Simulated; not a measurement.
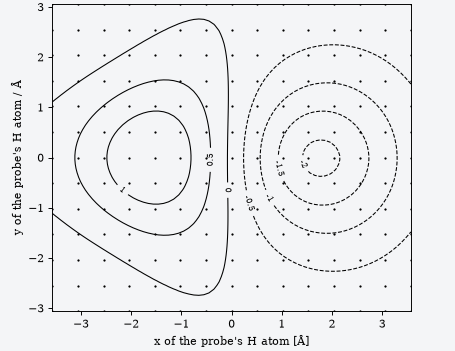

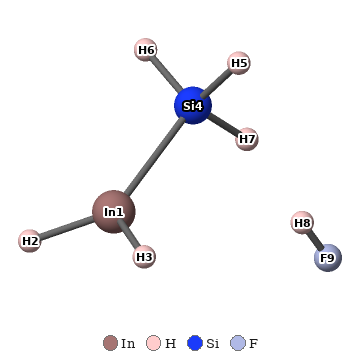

Energy landscape of H₅InSi with the probe HF. The probe is moved over a plane parallel to the molecule's main plane, 3.51 Å above it. First axis: x of the probe's H atom. Second axis: y of the probe's H atom. Nothing is relaxed (molecule and probe rigid, the probe upright with H nearest the plane). The grid has 15 × 13 points. Points are written as (first, second). All energies are given in kcal/mol relative to molecule and probe far apart, each relaxed in its own basis (no counterpoise correction). All numbers below come from RKS PBE-D4/def2-SVPD.

Drawn: contour lines labelled in kcal/mol, dots at the grid points. Between grid points the surface is interpolated. The second picture is the structure at the lowest point.

**Where are the wells?**

The lowest grid point is at (1.53 Å, 0.00 Å), −2.07 kcal/mol from molecule and probe far apart, each relaxed in its own basis (no counterpoise correction). The bottom of the well lies between grid points, at about (1.77 Å, 0.00 Å), about 0.057 kcal/mol lower on the interpolated surface. The highest grid point, (−1.53 Å, 0.00 Å), lies 3.51 kcal/mol above the lowest. Fitted over the points near the minimum, the curvatures are about 0.082 and 0.095 eV/Å² along the soft and the stiff direction.

The values on the grid:

| y of the probe's H atom ↓, x of the probe's H atom → | −3.57 | −3.06 | −2.55 | −2.04 | −1.53 | −1.02 | −0.51 | 0.00 | 0.51 | 1.02 | 1.53 | 2.04 | 2.55 | 3.06 | 3.57 |
| --- | --- | --- | --- | --- | --- | --- | --- | --- | --- | --- | --- | --- | --- | --- | --- |
| 3.06 | −0.25 | −0.26 | −0.24 | −0.18 | −0.11 | −0.05 | −0.02 | −0.04 | −0.08 | −0.13 | −0.17 | −0.19 | −0.18 | −0.15 | −0.10 |
| 2.55 | −0.27 | −0.27 | −0.22 | −0.13 | −0.03 | 0.03 | 0.02 | −0.04 | −0.14 | −0.25 | −0.33 | −0.36 | −0.34 | −0.28 | −0.20 |
| 2.04 | −0.23 | −0.19 | −0.09 | 0.05 | 0.16 | 0.20 | 0.13 | −0.04 | −0.25 | −0.45 | −0.58 | −0.62 | −0.57 | −0.46 | −0.33 |
| 1.53 | −0.12 | −0.01 | 0.17 | 0.37 | 0.50 | 0.48 | 0.28 | −0.05 | −0.41 | −0.73 | −0.93 | −0.96 | −0.86 | −0.68 | −0.48 |
| 1.02 | 0.03 | 0.23 | 0.51 | 0.79 | 0.93 | 0.81 | 0.45 | −0.07 | −0.62 | −1.09 | −1.37 | −1.39 | −1.20 | −0.92 | −0.63 |
| 0.51 | 0.17 | 0.46 | 0.82 | 1.16 | 1.29 | 1.10 | 0.58 | −0.11 | −0.82 | −1.45 | −1.84 | −1.84 | −1.52 | −1.12 | −0.75 |
| 0.00 | 0.23 | 0.55 | 0.95 | 1.31 | 1.44 | 1.20 | 0.63 | −0.13 | −0.91 | −1.61 | −2.07 | −2.07 | −1.67 | −1.20 | −0.80 |
| −0.51 | 0.17 | 0.45 | 0.82 | 1.16 | 1.29 | 1.09 | 0.58 | −0.11 | −0.83 | −1.46 | −1.85 | −1.85 | −1.53 | −1.12 | −0.76 |
| −1.02 | 0.03 | 0.23 | 0.51 | 0.79 | 0.92 | 0.81 | 0.44 | −0.08 | −0.63 | −1.10 | −1.38 | −1.41 | −1.21 | −0.92 | −0.64 |
| −1.53 | −0.12 | −0.02 | 0.17 | 0.37 | 0.50 | 0.48 | 0.27 | −0.06 | −0.42 | −0.74 | −0.94 | −0.98 | −0.87 | −0.69 | −0.48 |
| −2.04 | −0.23 | −0.19 | −0.09 | 0.05 | 0.16 | 0.20 | 0.12 | −0.05 | −0.26 | −0.46 | −0.59 | −0.63 | −0.57 | −0.46 | −0.33 |
| −2.55 | −0.27 | −0.27 | −0.22 | −0.13 | −0.03 | 0.03 | 0.02 | −0.05 | −0.15 | −0.26 | −0.34 | −0.36 | −0.34 | −0.28 | −0.20 |
| −3.06 | −0.25 | −0.26 | −0.24 | −0.18 | −0.11 | −0.05 | −0.03 | −0.04 | −0.08 | −0.13 | −0.17 | −0.19 | −0.18 | −0.15 | −0.11 |

The whole map (195 points run) took 15 min on 1 thread of Arm Neoverse V1, with other jobs on the host.
